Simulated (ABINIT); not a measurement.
# KSnCl3 (Pm-3m): zone-centre phonons, part 3 of 4

Which modes does KSnCl3 (Pm-3m) have at the zone centre?

ABINIT 10.8.3; DFT PBEsol, scalar-relativistic, plane waves, PseudoDojo norm-conserving pseudopotentials.

So far. Step 4 (Relaxation): The volume changes by -0.0 % in this run and stands +10.7 % from the first cell. Step 6 (Zone-centre response): The acoustic modes at Γ come out as far as 3.0 cm⁻¹ from zero, where they should vanish, a small numerical error. The lowest optical mode is imaginary, 73i cm⁻¹, an instability at this level and on this k mesh. The relaxed cell has a = 5.499 Å (conventional setting).

The structure was built from a prototype and need not be the compound's stable phase.

## 7. Modes with the sum rule

anaddb reads the merged derivatives and imposes the acoustic sum rule.

Input file anaddb.abi:

```
ddb_filepath "gamma_DDB"
output_file "anaddb.abo"
outdata_prefix "anaddb"
asr 1
chneut 1
enunit 2
eivec 1
nph1l 1
qph1l 0.0 0.0 0.0 1.0
```

Input file mrgddb.in:

```
gamma_DDB
merged
2
dfpt_gammao_DDB
gso_DDB
```

Started as:

```
$ mrgddb < mrgddb.in > mrgddb.log
$ OMP_NUM_THREADS=1 anaddb anaddb.abi > anaddb.log
```

anaddb.abo, the main output file:

```text
-outvars_anaddb: echo values of input variables ----------------------

 Miscellaneous information :
      enunit         2
       eivec         1
         asr         1
 First list of wavevector (reduced coord.) :
       nph1l         1
       qph1l
                     0.00000000E+00  0.00000000E+00  0.00000000E+00    1.000E+00

================================================================================

 read the DDB information and perform some checks

  ==== Info on the Cryst% object ====
 Real(R)+Recip(G) space primitive vectors, cartesian coordinates (Bohr,Bohr^-1):
 R(1)= 10.3917438  0.0000000  0.0000000  G(1)=  0.0962302  0.0000000  0.0000000
 R(2)=  0.0000000 10.3917438  0.0000000  G(2)=  0.0000000  0.0962302  0.0000000
 R(3)=  0.0000000  0.0000000 10.3917438  G(3)=  0.0000000  0.0000000  0.0962302
 Unit cell volume ucvol=  1.1221871E+03 bohr^3
 Angles (23,13,12)=  9.00000000E+01  9.00000000E+01  9.00000000E+01 degrees
 Time-reversal symmetry is present
 Reduced atomic positions [iatom, xred, symbol]:
    1)    0.0000000  0.0000000  0.0000000   K
    2)    0.5000000  0.5000000  0.5000000  Sn
    3)    0.5000000  0.5000000  0.0000000  Cl
    4)    0.5000000  0.0000000  0.5000000  Cl
    5)    0.0000000  0.5000000  0.5000000  Cl

 DDB file with 3 blocks has been read.

================================================================================

 Treat the first list of vectors

  Phonon wavevector (reduced coordinates) :  0.00000  0.00000  0.00000
 Phonon energies in Hartree :
  -3.299786E-04 -3.299786E-04 -3.299786E-04 -1.536076E-04 -1.536076E-04
  -1.536076E-04 -4.977571E-08 -4.972977E-08 -4.959169E-08  9.417031E-05
   9.417031E-05  9.417031E-05  3.809486E-04  3.809486E-04  3.809486E-04
 Phonon energies in meV     :
- -8.979176E+00 -8.979176E+00 -8.979176E+00 -4.179876E+00 -4.179876E+00
- -4.179876E+00 -1.354466E-03 -1.353216E-03 -1.349459E-03  2.562505E+00
-  2.562505E+00  2.562505E+00  1.036614E+01  1.036614E+01  1.036614E+01
 Phonon frequencies in cm-1    :
- -7.242194E+01 -7.242194E+01 -7.242194E+01 -3.371298E+01 -3.371298E+01
- -3.371298E+01 -1.092451E-02 -1.091442E-02 -1.088412E-02  2.066799E+01
-  2.066799E+01  2.066799E+01  8.360856E+01  8.360856E+01  8.360856E+01
 Phonon frequencies in Thz     :
- -2.171155E+00 -2.171155E+00 -2.171155E+00 -1.010690E+00 -1.010690E+00
- -1.010690E+00 -3.275085E-04 -3.272062E-04 -3.262976E-04  6.196109E-01
-  6.196109E-01  6.196109E-01  2.506521E+00  2.506521E+00  2.506521E+00
 Phonon energies in Kelvin  :
- -1.041990E+02 -1.041990E+02 -1.041990E+02 -4.850545E+01 -4.850545E+01
- -4.850545E+01 -1.571793E-02 -1.570342E-02 -1.565982E-02  2.973663E+01
-  2.973663E+01  2.973663E+01  1.202941E+02  1.202941E+02  1.202941E+02

 Eigendisplacements
 (will be given, for each mode : in cartesian coordinates
   for each atom the real part of the displacement vector,
   then the imaginary part of the displacement vector - absolute values smaller than 1.0d-7 are set to zero)
  Mode number    1   Energy   -3.299786E-04
 Attention : low frequency mode.
   (Could be unstable or acoustic mode)
-  1  0.00000000E+00  0.00000000E+00 -2.48074452E-03
-     0.00000000E+00  0.00000000E+00  0.00000000E+00
-  2  0.00000000E+00  0.00000000E+00  2.45196772E-05
-     0.00000000E+00  0.00000000E+00  0.00000000E+00
-  3  0.00000000E+00  0.00000000E+00 -1.17126484E-03
-     0.00000000E+00  0.00000000E+00  0.00000000E+00
-  4  0.00000000E+00  0.00000000E+00  1.91216881E-03
-     0.00000000E+00  0.00000000E+00  0.00000000E+00
-  5  0.00000000E+00  0.00000000E+00  1.91216881E-03
-     0.00000000E+00  0.00000000E+00  0.00000000E+00
  Mode number    2   Energy   -3.299786E-04
 Attention : low frequency mode.
   (Could be unstable or acoustic mode)
-  1  0.00000000E+00 -2.48074452E-03  0.00000000E+00
-     0.00000000E+00  0.00000000E+00  0.00000000E+00
-  2  0.00000000E+00  2.45196772E-05  0.00000000E+00
-     0.00000000E+00  0.00000000E+00  0.00000000E+00
-  3  0.00000000E+00  1.91216881E-03  0.00000000E+00
-     0.00000000E+00  0.00000000E+00  0.00000000E+00
-  4  0.00000000E+00 -1.17126484E-03  0.00000000E+00
-     0.00000000E+00  0.00000000E+00  0.00000000E+00
-  5  0.00000000E+00  1.91216881E-03  0.00000000E+00
-     0.00000000E+00  0.00000000E+00  0.00000000E+00
  Mode number    3   Energy   -3.299786E-04
 Attention : low frequency mode.
   (Could be unstable or acoustic mode)
-  1  2.48074452E-03  0.00000000E+00  0.00000000E+00
-     0.00000000E+00  0.00000000E+00  0.00000000E+00
-  2 -2.45196772E-05  0.00000000E+00  0.00000000E+00
-     0.00000000E+00  0.00000000E+00  0.00000000E+00
-  3 -1.91216881E-03  0.00000000E+00  0.00000000E+00
-     0.00000000E+00  0.00000000E+00  0.00000000E+00
-  4 -1.91216881E-03  0.00000000E+00  0.00000000E+00
-     0.00000000E+00  0.00000000E+00  0.00000000E+00
-  5  1.17126484E-03  0.00000000E+00  0.00000000E+00
-     0.00000000E+00  0.00000000E+00  0.00000000E+00
  Mode number    4   Energy   -1.536076E-04
 Attention : low frequency mode.
   (Could be unstable or acoustic mode)
-  1  0.00000000E+00  0.00000000E+00  0.00000000E+00
-     0.00000000E+00  0.00000000E+00  0.00000000E+00
-  2  0.00000000E+00  0.00000000E+00  0.00000000E+00
-     0.00000000E+00  0.00000000E+00  0.00000000E+00
-  3  0.00000000E+00  0.00000000E+00  0.00000000E+00
-     0.00000000E+00  0.00000000E+00  0.00000000E+00
-  4  0.00000000E+00  0.00000000E+00  2.78150787E-03
-     0.00000000E+00  0.00000000E+00  0.00000000E+00
-  5  0.00000000E+00  0.00000000E+00 -2.78150787E-03
-     0.00000000E+00  0.00000000E+00  0.00000000E+00
  Mode number    5   Energy   -1.536076E-04
 Attention : low frequency mode.
   (Could be unstable or acoustic mode)
-  1  0.00000000E+00  0.00000000E+00  0.00000000E+00
-     0.00000000E+00  0.00000000E+00  0.00000000E+00
-  2  0.00000000E+00  0.00000000E+00  0.00000000E+00
-     0.00000000E+00  0.00000000E+00  0.00000000E+00
-  3  0.00000000E+00  2.78150787E-03  0.00000000E+00
-     0.00000000E+00  0.00000000E+00  0.00000000E+00
-  4  0.00000000E+00  0.00000000E+00  0.00000000E+00
-     0.00000000E+00  0.00000000E+00  0.00000000E+00
-  5  0.00000000E+00 -2.78150787E-03  0.00000000E+00
-     0.00000000E+00  0.00000000E+00  0.00000000E+00
  Mode number    6   Energy   -1.536076E-04
 Attention : low frequency mode.
   (Could be unstable or acoustic mode)
-  1  0.00000000E+00  0.00000000E+00  0.00000000E+00
-     0.00000000E+00  0.00000000E+00  0.00000000E+00
-  2  0.00000000E+00  0.00000000E+00  0.00000000E+00
-     0.00000000E+00  0.00000000E+00  0.00000000E+00
-  3  2.78150787E-03  0.00000000E+00  0.00000000E+00
-     0.00000000E+00  0.00000000E+00  0.00000000E+00
-  4 -2.78150787E-03  0.00000000E+00  0.00000000E+00
-     0.00000000E+00  0.00000000E+00  0.00000000E+00
-  5  0.00000000E+00  0.00000000E+00  0.00000000E+00
-     0.00000000E+00  0.00000000E+00  0.00000000E+00
  Mode number    7   Energy   -4.977571E-08
 Attention : low frequency mode.
   (Could be unstable or acoustic mode)
-  1  0.00000000E+00  0.00000000E+00 -1.43956867E-03
-     0.00000000E+00  0.00000000E+00  0.00000000E+00
-  2  0.00000000E+00  0.00000000E+00 -1.44132947E-03
-     0.00000000E+00  0.00000000E+00  0.00000000E+00
-  3  0.00000000E+00  0.00000000E+00 -1.44252512E-03
-     0.00000000E+00  0.00000000E+00  0.00000000E+00
-  4  0.00000000E+00  0.00000000E+00 -1.44068657E-03
-     0.00000000E+00  0.00000000E+00  0.00000000E+00
-  5  0.00000000E+00  0.00000000E+00 -1.44068657E-03
-     0.00000000E+00  0.00000000E+00  0.00000000E+00
  Mode number    8   Energy   -4.972977E-08
 Attention : low frequency mode.
   (Could be unstable or acoustic mode)
-  1  0.00000000E+00  1.43956867E-03  0.00000000E+00
-     0.00000000E+00  0.00000000E+00  0.00000000E+00
-  2  0.00000000E+00  1.44132947E-03  0.00000000E+00
-     0.00000000E+00  0.00000000E+00  0.00000000E+00
-  3  0.00000000E+00  1.44068657E-03  0.00000000E+00
-     0.00000000E+00  0.00000000E+00  0.00000000E+00
-  4  0.00000000E+00  1.44252512E-03  0.00000000E+00
-     0.00000000E+00  0.00000000E+00  0.00000000E+00
-  5  0.00000000E+00  1.44068657E-03  0.00000000E+00
-     0.00000000E+00  0.00000000E+00  0.00000000E+00
  Mode number    9   Energy   -4.959169E-08
 Attention : low frequency mode.
   (Could be unstable or acoustic mode)
-  1  1.43956867E-03  0.00000000E+00  0.00000000E+00
-     0.00000000E+00  0.00000000E+00  0.00000000E+00
-  2  1.44132947E-03  0.00000000E+00  0.00000000E+00
-     0.00000000E+00  0.00000000E+00  0.00000000E+00
-  3  1.44068657E-03  0.00000000E+00  0.00000000E+00
-     0.00000000E+00  0.00000000E+00  0.00000000E+00
-  4  1.44068657E-03  0.00000000E+00  0.00000000E+00
-     0.00000000E+00  0.00000000E+00  0.00000000E+00
-  5  1.44252512E-03  0.00000000E+00  0.00000000E+00
-     0.00000000E+00  0.00000000E+00  0.00000000E+00
  Mode number   10   Energy    9.417031E-05
-  1  0.00000000E+00  0.00000000E+00  2.33893239E-03
-     0.00000000E+00  0.00000000E+00  0.00000000E+00
-  2  0.00000000E+00  0.00000000E+00 -4.85956014E-04
-     0.00000000E+00  0.00000000E+00  0.00000000E+00
-  3  0.00000000E+00  0.00000000E+00 -2.67493793E-03
-     0.00000000E+00  0.00000000E+00  0.00000000E+00
-  4  0.00000000E+00  0.00000000E+00  8.64406033E-04
-     0.00000000E+00  0.00000000E+00  0.00000000E+00
-  5  0.00000000E+00  0.00000000E+00  8.64406033E-04
-     0.00000000E+00  0.00000000E+00  0.00000000E+00
  Mode number   11   Energy    9.417031E-05
-  1  0.00000000E+00 -2.33893239E-03  0.00000000E+00
-     0.00000000E+00  0.00000000E+00  0.00000000E+00
-  2  0.00000000E+00  4.85956014E-04  0.00000000E+00
-     0.00000000E+00  0.00000000E+00  0.00000000E+00
-  3  0.00000000E+00 -8.64406033E-04  0.00000000E+00
-     0.00000000E+00  0.00000000E+00  0.00000000E+00
-  4  0.00000000E+00  2.67493793E-03  0.00000000E+00
-     0.00000000E+00  0.00000000E+00  0.00000000E+00
-  5  0.00000000E+00 -8.64406033E-04  0.00000000E+00
-     0.00000000E+00  0.00000000E+00  0.00000000E+00
  Mode number   12   Energy    9.417031E-05
-  1  2.33893239E-03  0.00000000E+00  0.00000000E+00
-     0.00000000E+00  0.00000000E+00  0.00000000E+00
-  2 -4.85956014E-04  0.00000000E+00  0.00000000E+00
-     0.00000000E+00  0.00000000E+00  0.00000000E+00
-  3  8.64406033E-04  0.00000000E+00  0.00000000E+00
-     0.00000000E+00  0.00000000E+00  0.00000000E+00
-  4  8.64406033E-04  0.00000000E+00  0.00000000E+00
-     0.00000000E+00  0.00000000E+00  0.00000000E+00
-  5 -2.67493793E-03  0.00000000E+00  0.00000000E+00
-     0.00000000E+00  0.00000000E+00  0.00000000E+00
  Mode number   13   Energy    3.809486E-04
-  1  0.00000000E+00  0.00000000E+00  5.77694304E-04
-     0.00000000E+00  0.00000000E+00  0.00000000E+00
-  2  0.00000000E+00  0.00000000E+00 -1.51887846E-03
-     0.00000000E+00  0.00000000E+00  0.00000000E+00
-  3  0.00000000E+00  0.00000000E+00  2.20579671E-03
-     0.00000000E+00  0.00000000E+00  0.00000000E+00
-  4  0.00000000E+00  0.00000000E+00  1.12143698E-03
-     0.00000000E+00  0.00000000E+00  0.00000000E+00
-  5  0.00000000E+00  0.00000000E+00  1.12143698E-03
-     0.00000000E+00  0.00000000E+00  0.00000000E+00
  Mode number   14   Energy    3.809486E-04
-  1  0.00000000E+00  5.77694304E-04  0.00000000E+00
-     0.00000000E+00  0.00000000E+00  0.00000000E+00
-  2  0.00000000E+00 -1.51887846E-03  0.00000000E+00
-     0.00000000E+00  0.00000000E+00  0.00000000E+00
-  3  0.00000000E+00  1.12143698E-03  0.00000000E+00
-     0.00000000E+00  0.00000000E+00  0.00000000E+00
-  4  0.00000000E+00  2.20579671E-03  0.00000000E+00
-     0.00000000E+00  0.00000000E+00  0.00000000E+00
-  5  0.00000000E+00  1.12143698E-03  0.00000000E+00
-     0.00000000E+00  0.00000000E+00  0.00000000E+00
  Mode number   15   Energy    3.809486E-04
-  1  5.77694304E-04  0.00000000E+00  0.00000000E+00
-     0.00000000E+00  0.00000000E+00  0.00000000E+00
-  2 -1.51887846E-03  0.00000000E+00  0.00000000E+00
-     0.00000000E+00  0.00000000E+00  0.00000000E+00
-  3  1.12143698E-03  0.00000000E+00  0.00000000E+00
-     0.00000000E+00  0.00000000E+00  0.00000000E+00
-  4  1.12143698E-03  0.00000000E+00  0.00000000E+00
-     0.00000000E+00  0.00000000E+00  0.00000000E+00
-  5  2.20579671E-03  0.00000000E+00  0.00000000E+00
-     0.00000000E+00  0.00000000E+00  0.00000000E+00

 Analysis of degeneracies and characters (maximum tolerance=1.00E-06 a.u.)
 For each vibration mode, or group of modes if degenerate,
 the characters are given for each symmetry operation (see the list in the log file).
 Symmetry characters of vibration mode #   1
       degenerate with vibration modes #   2 to    3
  3.0 -3.0 -1.0  1.0 -1.0  1.0 -1.0  1.0  1.0 -1.0 -1.0  1.0  1.0 -1.0 -1.0  1.0
 -0.0  0.0 -0.0  0.0  0.0 -0.0  0.0 -0.0  1.0 -1.0 -1.0  1.0 -1.0  1.0  1.0 -1.0
 -0.0  0.0  0.0 -0.0  0.0 -0.0 -0.0  0.0  1.0 -1.0  1.0 -1.0 -1.0  1.0 -1.0  1.0
 Symmetry characters of vibration mode #   4
       degenerate with vibration modes #   5 to    6
  3.0 -3.0 -1.0  1.0 -1.0  1.0 -1.0  1.0 -1.0  1.0  1.0 -1.0 -1.0  1.0  1.0 -1.0
 -0.0  0.0 -0.0  0.0  0.0 -0.0  0.0 -0.0 -1.0  1.0  1.0 -1.0  1.0 -1.0 -1.0  1.0
 -0.0  0.0  0.0 -0.0  0.0 -0.0 -0.0  0.0 -1.0  1.0 -1.0  1.0  1.0 -1.0  1.0 -1.0
 Symmetry characters of vibration mode #   7
       degenerate with vibration modes #   8 to    9
  3.0 -3.0 -1.0  1.0 -1.0  1.0 -1.0  1.0  1.0 -1.0 -1.0  1.0  1.0 -1.0 -1.0  1.0
  0.0 -0.0  0.0 -0.0 -0.0  0.0 -0.0  0.0  1.0 -1.0 -1.0  1.0 -1.0  1.0  1.0 -1.0
  0.0 -0.0 -0.0  0.0 -0.0  0.0  0.0 -0.0  1.0 -1.0  1.0 -1.0 -1.0  1.0 -1.0  1.0
 Symmetry characters of vibration mode #  10
       degenerate with vibration modes #  11 to   12
  3.0 -3.0 -1.0  1.0 -1.0  1.0 -1.0  1.0  1.0 -1.0 -1.0  1.0  1.0 -1.0 -1.0  1.0
  0.0 -0.0  0.0 -0.0 -0.0  0.0 -0.0  0.0  1.0 -1.0 -1.0  1.0 -1.0  1.0  1.0 -1.0
  0.0 -0.0 -0.0  0.0 -0.0  0.0  0.0 -0.0  1.0 -1.0  1.0 -1.0 -1.0  1.0 -1.0  1.0
 Symmetry characters of vibration mode #  13
       degenerate with vibration modes #  14 to   15
  3.0 -3.0 -1.0  1.0 -1.0  1.0 -1.0  1.0  1.0 -1.0 -1.0  1.0  1.0 -1.0 -1.0  1.0
 -0.0  0.0  0.0 -0.0 -0.0  0.0 -0.0  0.0  1.0 -1.0 -1.0  1.0 -1.0  1.0  1.0 -1.0
 -0.0  0.0 -0.0  0.0 -0.0  0.0  0.0 -0.0  1.0 -1.0  1.0 -1.0 -1.0  1.0 -1.0  1.0
-
```

The job ended after 0.52 s (1 thread of Arm Neoverse V1, shared host).

Read from the output:

```yaml
highest_optical_zone_centre_mode_no_lo_to_term: 83.61 cm⁻¹
lowest_optical_zone_centre_mode: -72.42 cm⁻¹
```

No LO-TO term; unit eigenvectors of the mass-weighted matrix, from anaddb's displacements. The modes at Γ (shares of kinetic energy by element, %) (negative means imaginary):

| mode | frequency (cm⁻¹) | symmetry | K % | Sn % | Cl % |
| --- | --- | --- | --- | --- | --- |
| 1 | -72.4 | T1u | 44 | 0 | 56 |
| 2 | -72.4 | T1u | 44 | 0 | 56 |
| 3 | -72.4 | T1u | 44 | 0 | 56 |
| 4 | -33.7 | T2u | 0 | 0 | 100 |
| 5 | -33.7 | T2u | 0 | 0 | 100 |
| 6 | -33.7 | T2u | 0 | 0 | 100 |
| 7 | 0.0 | acoustic | 15 | 45 | 40 |
| 8 | 0.0 | acoustic | 15 | 45 | 40 |
| 9 | 0.0 | acoustic | 15 | 45 | 40 |
| 10 | 20.7 | T1u | 39 | 5 | 56 |
| 11 | 20.7 | T1u | 39 | 5 | 56 |
| 12 | 20.7 | T1u | 39 | 5 | 56 |
| 13 | 83.6 | T1u | 2 | 50 | 48 |
| 14 | 83.6 | T1u | 2 | 50 | 48 |
| 15 | 83.6 | T1u | 2 | 50 | 48 |

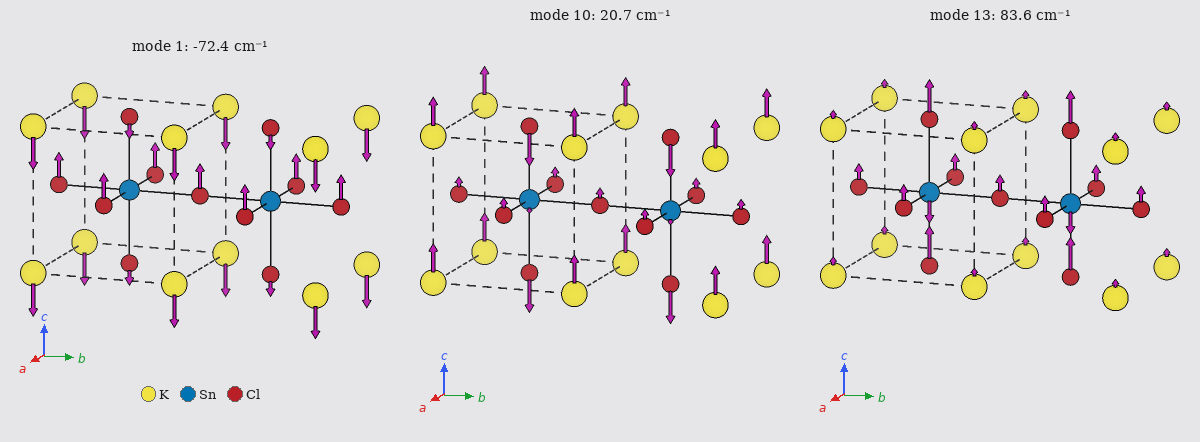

Displacement patterns of modes 1, 10 and 13 at Γ; arrows are exaggerated. 1×2×1 cells are drawn. Some periodic images of atoms are drawn too.

The rule also moves an optical mode by 0.6 cm⁻¹.

[end of part 3 of 4]

[Host names and launcher messages were left out of these logs when they were recorded.]

[Logs are printed without paths, hosts, clocks, repeated set-up lines and the standing remarks that a program may print on its own settings, such as how far it seeks lower states.]

[Hosts, paths, dates, database ids (printed as entryN), source tags and the programs' standing remarks are cut or masked in the printed files.]
